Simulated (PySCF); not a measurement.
**C₃H₈Al₂Cl₂O (SMILES O=CC[CH2][AlH-]1[Cl+][AlH2-][Cl+]1): density, localisation and related maps**

| atom | x (Å) | y (Å) | z (Å) |
| --- | --- | --- | --- |
| O | -2.7383 | -0.3229 | -2.0719 |
| C | -2.0277 | -0.0698 | -1.1504 |
| C | -2.2380 | -0.3474 | 0.2944 |
| C | -0.9051 | -0.7961 | 0.9171 |
| Al | 0.3876 | 0.6421 | 0.3915 |
| Cl | 1.9576 | 0.0271 | -1.0398 |
| Al | 3.4977 | 0.2779 | 0.4889 |
| Cl | 1.9752 | 0.8653 | 1.9244 |
| H | -1.0232 | 0.4366 | -1.3032 |
| H | -2.5448 | 0.6024 | 0.7456 |
| H | -3.0517 | -1.0640 | 0.4307 |
| H | -0.6794 | -1.8078 | 0.5490 |
| H | -1.0582 | -0.9180 | 1.9977 |
| H | 0.0401 | 2.1141 | 0.0860 |
| H | 4.3765 | 1.4885 | 0.1214 |
| H | 4.0241 | -1.1191 | 0.8746 |

Geometry: GFN2-xTB.

Level of theory: PBE0/pcSseg-1, SCF density, gas phase, non-relativistic in PySCF 2.14.0.

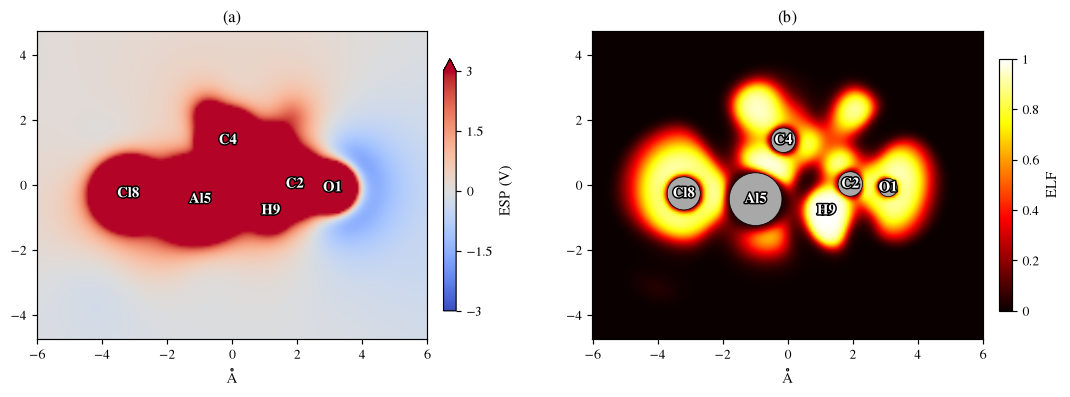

Figure 1. (a) molecular electrostatic potential; (b) electron localisation function on the plane of atoms C4, Al5 and Cl8. Grey discs cover the atomic cores in the ELF map.

What does the map show?

Answer. The plane passes through O, C, Al, Cl and H nuclei.
C–O (1.19 Å): the ELF peaks at about 0.85 between the atoms (a short, multiple covalent bond).
C–Al (2.00 Å): the ELF peaks at about 0.95 between the atoms, as expected for a shared but strongly polarised pair.
Al–Cl (2.22 Å): the ELF peaks at about 0.90 in the valence shell of Cl, 0.9 Å from its nucleus, and is about 0.80 at the midpoint.
The ELF also peaks beside O1 and Cl8, away from the bonds: lone-pair regions.
In this plane, outside the dense part of the molecule, the potential is most negative (−1.6 V) near O1.

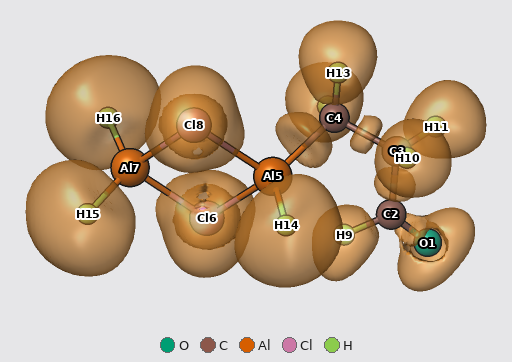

Figure 2. Isosurface of the electron localisation function at 0.8 (orange), seen across its widest extent. Core shells and regions of very low density are left out.

Identify the bonds, lone pairs and shells in this picture.

Answer. The surface consists of one region between bonded Al–C atoms (shared pairs), two regions between bonded C–C atoms (shared pairs), eight regions around hydrogen nuclei, two regions on Cl in which the atom's valence shell and bonds are merged and one region on O in which the atom's valence shell and bonds are merged. Profiles from the grid: C–C (1.49 Å): the ELF peaks at about 0.95 between the atoms; a covalent bond.

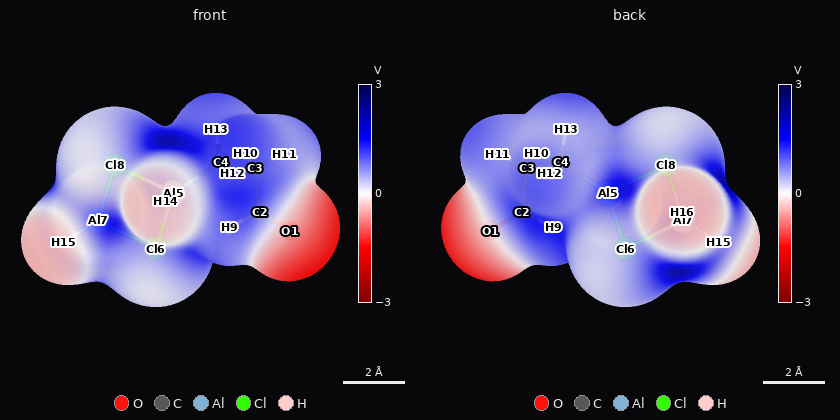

Figure 3. The electrostatic potential painted on the density surface at 0.002 e/bohr³, seen from the front and from behind; red is negative and blue positive.

Which sites attract a positive test charge, and which a negative one?

Answer. A positive charge is drawn to the negative regions and a negative charge to the positive ones. The most negative region (about −1.4 V) lies over O1, the most positive (about +2.1 V) over Al5 and Al7. O1 is a likely acceptor of a hydrogen bond.

What dipole moment does the calculation give?

Answer. Its dipole moment is 2.20 D.

Timing: the PBE0/pcSseg-1 NMR shielding run behind this (16 atoms in its input) took 87 s of wall time on one thread of Arm Neoverse N1, with a peak memory of 0.89 GiB. The host was shared with other jobs, which can slow a run.
